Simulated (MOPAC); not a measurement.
Energy and gradient calculation of BSi2NH7

The run: energy and gradient calculation of BSi2NH7, multiplicity 2, SMILES BN([SiH2])[SiH3]. Method and program: MNDO, unrestricted (MOPAC 23.2.5).

The geometry comes from this level: GFN2-xTB.

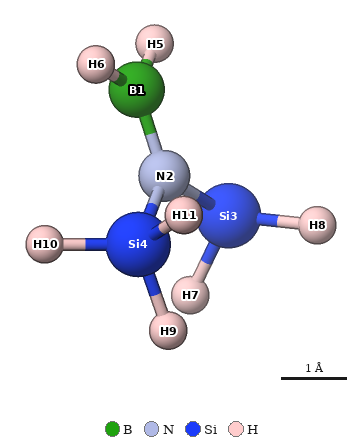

Fig. 1: The input geometry (ball-and-stick view, seen at a tilt; atoms are numbered from 1 in the order of the input).

## Input file (input.mop)
```
DOUBLET ITRY=100 1SCF GRADIENTS SHIFT=5 UHF MNDO AUX(PRECISION=6) T=10M THREADS=1
MNDO gradient

B
N 1 r2
Si 2 r3 1 a3
Si 2 r4 1 a4 3 d4
H 1 r5 2 a5 4 d5
H 1 r6 5 a6 2 d6
H 3 r7 2 a7 1 d7
H 3 r8 7 a8 2 d8
H 4 r9 2 a9 1 d9
H 4 r10 9 a10 2 d10
H 4 r11 10 a11 9 d11

r2 1.405881
r3 1.758743
a3 121.328490
r4 1.757893
a4 119.554360
d4 177.267580
r5 1.173228
a5 119.601640
d5 179.524880
r6 1.173734
a6 120.768600
d6 -179.809130
r7 1.461520
a7 109.163940
d7 -129.580680
r8 1.462295
a8 114.255670
d8 122.609380
r9 1.464695
a9 106.284420
d9 174.557510
r10 1.461175
a10 110.462590
d10 117.816800
r11 1.463292
a11 112.284820
d11 -123.269190
```

Launched with:
```bash
mopac input.mop
```

## Output
```
MOPAC v23.2.5
MNDO CALCULATION RESULTS

 *  MNDO       - The MNDO Hamiltonian to be used
 *  DOUBLET    - SPIN STATE DEFINED AS A DOUBLET
 *  UHF        - UNRESTRICTED HARTREE-FOCK CALCULATION
 *  1SCF       - DO 1 SCF AND THEN STOP
 *  THREADS=1  - MULTI-THREADING NOT USED
 *  SHIFT      - A DAMPING FACTOR OF    5.00 DEFINED
 *  ITRY=      - DO A MAXIMUM OF   100 ITERATIONS FOR SCF
 *  AUX        - OUTPUT AUXILIARY INFORMATION
 *  GRADIENTS  - ALL GRADIENTS TO BE PRINTED
DOUBLET ITRY=100 1SCF GRADIENTS SHIFT=5 UHF MNDO AUX(PRECISION=6) T=10M THREADS=1 SYMMETRY
 MNDO gradient

  ATOM    CHEMICAL      BOND LENGTH      BOND ANGLE     TWIST ANGLE
 NUMBER    SYMBOL       (ANGSTROMS)      (DEGREES)       (DEGREES)
   (I)                     NA:I           NB:NA:I       NC:NB:NA:I       NA    NB    NC
     1       B          0.00000000       0.0000000       0.0000000        0     0     0
     2       N          1.40588100  *    0.0000000       0.0000000        1     0     0
     3      Si          1.75874300  *  121.3284900  *    0.0000000        2     1     0
     4      Si          1.75789300  *  119.5543600  *  177.2675800  *     2     1     3
     5       H          1.17322800  *  119.6016400  *  179.5248800  *     1     2     4
     6       H          1.17373400  *  120.7686000  * -179.8091300  *     1     5     2
     7       H          1.46152000  *  109.1639400  * -129.5806800  *     3     2     1
     8       H          1.46229500  *  114.2556700  *  122.6093800  *     3     7     2
     9       H          1.46469500  *  106.2844200  *  174.5575100  *     4     2     1
    10       H          1.46117500  *  110.4625900  *  117.8168000  *     4     9     2
    11       H          1.46329200  *  112.2848200  * -123.2691900  *     4    10     9

          CARTESIAN COORDINATES

    NO.       ATOM           X           Y           Z

     1         B          0.0000      0.0000      0.0000
     2         N          1.4059      0.0000      0.0000
     3        Si          2.3203      1.5023      0.0000
     4        Si          2.2730     -1.5274      0.0729
     5         H         -0.5795      1.0193     -0.0402
     6         H         -0.5803     -1.0196      0.0368
     7         H          3.3212      1.4548     -1.0640
     8         H          2.8728      1.7297      1.3347
     9         H          3.6930     -1.2011     -0.0762
    10         H          1.8251     -2.3751     -1.0298
    11         H          2.0338     -2.1431      1.3786

           Empirical Formula: H7 N B Si2  =    11 atoms

      MOLECULAR POINT GROUP   :   C1

 DOUBLET STATE CALCULATION

          UHF CALCULATION, NO. OF ALPHA ELECTRONS =   12
                           NO. OF BETA  ELECTRONS =   11

 -------------------------------------------------------------------------------
 DOUBLET ITRY=100 1SCF GRADIENTS SHIFT=5 UHF MNDO AUX(PRECISION=6) T=10M THREADS=1 SYMMETRY
 MNDO gradient

     1SCF WAS SPECIFIED, SO BFGS WAS NOT USED
     SCF FIELD WAS ACHIEVED

                              MNDO CALCULATION

          FINAL HEAT OF FORMATION =        -21.25258 KCAL/MOL =     -88.92081 KJ/MOL

          COSMO AREA              =        143.84 SQUARE ANGSTROMS
          COSMO VOLUME            =        143.54 CUBIC ANGSTROMS

          GRADIENT NORM           =         88.21863          =       26.59892 PER ATOM
          IONIZATION POTENTIAL    =          7.796418 EV
          ALPHA SOMO LUMO (EV)    =         -7.796  1.876
          BETA  SOMO LUMO (EV)    =        -10.665  0.195
          NO. OF ALPHA ELECTRONS  =         12
          NO. OF BETA  ELECTRONS  =         11
          MOLECULAR WEIGHT        =         88.0430         POINT GROUP:  C1

          MOLECULAR DIMENSIONS (Angstroms)

            Atom       Atom       Distance
            H    10    H     8     4.85156
            H     5    H     9     4.71578
            H    11    H     7     4.00250

          SCF CALCULATIONS        =          1

          WALL-CLOCK TIME         =      0.008 SECONDS
          COMPUTATION TIME        =      0.009 SECONDS

          LARGEST ATOMIC GRADIENTS

          Atom     Label                     Cartesian Gradients           Cartesian Coordinates       |Gradient|
                                           X          Y          Z        X          Y          Z

            11       H                  34.795      1.612     -3.079    2.03384   -2.14312    1.37864     34.969
            10       H                  34.414      2.233     -0.882    1.82514   -2.37514   -1.02977     34.497
             9       H                  34.400      2.067     -0.792    3.69303   -1.20109   -0.07618     34.471
             7       H                  34.305     -1.348     -1.033    3.32116    1.45479   -1.06401     34.347
             8       H                  34.251      0.576     -2.275    2.87282    1.72966    1.33468     34.332
             2       N                  32.462      0.000      0.000    1.40588    0.00000    0.00000     32.462
             3      Si                  21.618     10.617      0.000    2.32033    1.50232    0.00000     24.085
             4      Si                  10.817      4.706     -0.821    2.27296   -1.52743    0.07290     11.825
             6       H                   3.723      4.814     -0.009   -0.58028   -1.01959    0.03683      6.085
             5       H                   3.506     -0.148      0.175   -0.57954    1.01931   -0.04018      3.514

       FINAL  POINT  AND  DERIVATIVES

   PARAMETER     ATOM    TYPE            VALUE        GRADIENT
      1          2  N    BOND            1.405881     32.461923  KCAL/ANGSTROM
      2          3 Si    BOND            1.758743     21.618097  KCAL/ANGSTROM
      3          3 Si    ANGLE         121.328490     10.617326  KCAL/RADIAN
      4          4 Si    BOND            1.757893     10.817476  KCAL/ANGSTROM
      5          4 Si    ANGLE         119.554360      4.705595  KCAL/RADIAN
      6          4 Si    DIHEDRAL      177.267580     -0.821015  KCAL/RADIAN
      7          5  H    BOND            1.173228      3.506338  KCAL/ANGSTROM
      8          5  H    ANGLE         119.601640     -0.147805  KCAL/RADIAN
      9          5  H    DIHEDRAL      179.524880      0.174834  KCAL/RADIAN
     10          6  H    BOND            1.173734      3.722509  KCAL/ANGSTROM
     11          6  H    ANGLE         120.768600      4.814144  KCAL/RADIAN
     12          6  H    DIHEDRAL     -179.809130     -0.009149  KCAL/RADIAN
     13          7  H    BOND            1.461520     34.304639  KCAL/ANGSTROM
     14          7  H    ANGLE         109.163940     -1.348000  KCAL/RADIAN
     15          7  H    DIHEDRAL     -129.580680     -1.032960  KCAL/RADIAN
     16          8  H    BOND            1.462295     34.251331  KCAL/ANGSTROM
     17          8  H    ANGLE         114.255670      0.575753  KCAL/RADIAN
     18          8  H    DIHEDRAL      122.609380     -2.275227  KCAL/RADIAN
     19          9  H    BOND            1.464695     34.399720  KCAL/ANGSTROM
     20          9  H    ANGLE         106.284420      2.066967  KCAL/RADIAN
     21          9  H    DIHEDRAL      174.557510     -0.791678  KCAL/RADIAN
     22         10  H    BOND            1.461175     34.413812  KCAL/ANGSTROM
     23         10  H    ANGLE         110.462590      2.232981  KCAL/RADIAN
     24         10  H    DIHEDRAL      117.816800     -0.882291  KCAL/RADIAN
     25         11  H    BOND            1.463292     34.795349  KCAL/ANGSTROM
     26         11  H    ANGLE         112.284820      1.611930  KCAL/RADIAN
     27         11  H    DIHEDRAL     -123.269190     -3.079268  KCAL/RADIAN

  ATOM    CHEMICAL      BOND LENGTH      BOND ANGLE     TWIST ANGLE
 NUMBER    SYMBOL       (ANGSTROMS)      (DEGREES)       (DEGREES)
   (I)                     NA:I           NB:NA:I       NC:NB:NA:I       NA    NB    NC
     1       B          0.00000000       0.0000000       0.0000000        0     0     0
     2       N          1.40588100  *    0.0000000       0.0000000        1     0     0
     3      Si          1.75874300  *  121.3284900  *    0.0000000        2     1     0
     4      Si          1.75789300  *  119.5543600  *  177.2675800  *     2     1     3
     5       H          1.17322800  *  119.6016400  *  179.5248800  *     1     2     4
     6       H          1.17373400  *  120.7686000  * -179.8091300  *     1     5     2
     7       H          1.46152000  *  109.1639400  * -129.5806800  *     3     2     1
     8       H          1.46229500  *  114.2556700  *  122.6093800  *     3     7     2
     9       H          1.46469500  *  106.2844200  *  174.5575100  *     4     2     1
    10       H          1.46117500  *  110.4625900  *  117.8168000  *     4     9     2
    11       H          1.46329200  *  112.2848200  * -123.2691900  *     4    10     9

                             CARTESIAN COORDINATES

   1    B        0.000000000     0.000000000     0.000000000
   2    N        1.405881000     0.000000000     0.000000000
   3   Si        2.320328734     1.502318968     0.000000000
   4   Si        2.272960136    -1.527431649     0.072898069
   5    H       -0.579535627     1.019307639    -0.040178776
   6    H       -0.580281506    -1.019592368     0.036827705
   7    H        3.321159381     1.454789850    -1.064011142
   8    H        2.872821049     1.729659523     1.334681678
   9    H        3.693033522    -1.201088698    -0.076176744
  10    H        1.825143178    -2.375140322    -1.029772489
  11    H        2.033841890    -2.143121305     1.378643905

           Empirical Formula: H7 N B Si2  =    11 atoms

      MOLECULAR POINT GROUP   :   C1

          ALPHA EIGENVALUES
 -34.37666 -20.64784 -19.25911 -18.05774 -14.45493 -14.04197 -12.96923 -11.83242
 -11.72632 -11.43693 -10.72566  -7.79642   1.87621   1.94776   2.03948   2.14229
   2.26669   2.45645   2.96297   3.45366   3.67019   6.87994   7.72098

           BETA EIGENVALUES
 -34.29940 -20.57735 -19.09463 -17.61769 -14.38759 -13.92270 -12.90174 -11.74411
 -11.68407 -11.40877 -10.66469   0.19496   2.04063   2.08855   2.12126   2.39520
   2.45286   2.56599   3.08614   3.47658   3.87041   6.88117   7.71898

              NET ATOMIC CHARGES AND DIPOLE CONTRIBUTIONS

  ATOM NO.   TYPE          CHARGE      No. of ELECS.   s-Pop       p-Pop
    1          B           0.046455        2.9535     1.20069     1.75285
    2          N          -0.824482        5.8245     1.58193     4.24256
    3         Si           1.050506        2.9495     1.18949     1.76000
    4         Si           1.536072        2.4639     1.03323     1.43070
    5          H          -0.054762        1.0548     1.05476
    6          H          -0.054027        1.0540     1.05403
    7          H          -0.306308        1.3063     1.30631
    8          H          -0.308296        1.3083     1.30830
    9          H          -0.374413        1.3744     1.37441
   10          H          -0.353041        1.3530     1.35304
   11          H          -0.357704        1.3577     1.35770
 DIPOLE           X         Y         Z       TOTAL
 POINT-CHG.     0.842     1.475    -0.358     1.736
 HYBRID         0.445    -0.980     0.258     1.107
 SUM            1.287     0.495    -0.100     1.382

          ATOMIC ORBITAL ELECTRON POPULATIONS

     Atom    s        px        py        pz
    1  B   1.20069   0.69394   0.76906   0.28986
    2  N   1.58193   1.24147   1.33898   1.66211
    3 Si   1.18949   0.58703   0.63564   0.53733
    4 Si   1.03323   0.46110   0.47811   0.49149
    5  H   1.05476
    6  H   1.05403
    7  H   1.30631
    8  H   1.30830
    9  H   1.37441
   10  H   1.35304
   11  H   1.35770

                    (SZ)    =    0.500000
                    (S**2)  =    0.750618

          ATOMIC ORBITAL SPIN POPULATIONS

    Atom   Total    s     px     py     pz
         Atomic
    1  B  0.0045  0.003  0.000  0.001  0.001
    2  N -0.0112  0.002 -0.004 -0.008 -0.001
    3 Si  0.9044  0.195  0.320  0.359  0.031
    4 Si  0.0164  0.002  0.003  0.011  0.000
    5  H -0.0007 -0.001
    6  H -0.0002 -0.000
    7  H  0.0426  0.043
    8  H  0.0452  0.045
    9  H -0.0001 -0.000
   10  H -0.0008 -0.001
   11  H -0.0001 -0.000

 *                    *
 * JOB ENDED NORMALLY *
 *                    *

 TOTAL JOB TIME:             0.02 SECONDS

 == MOPAC DONE ==
```

## Results in brief

| quantity | value |
| --- | --- |
| outcome | converged |
| heat of formation | −21.25 kcal/mol |
| basis functions | 23 |
| ⟨S²⟩ | 0.751 |
| dipole moment | 1.38 D |
| hardware | 1 thread of Arm Neoverse V1, 24 GiB of memory available, shared host |
| peak memory | 0.12 GiB |

## Remarks

MOPAC's energies along a path are heats of formation.
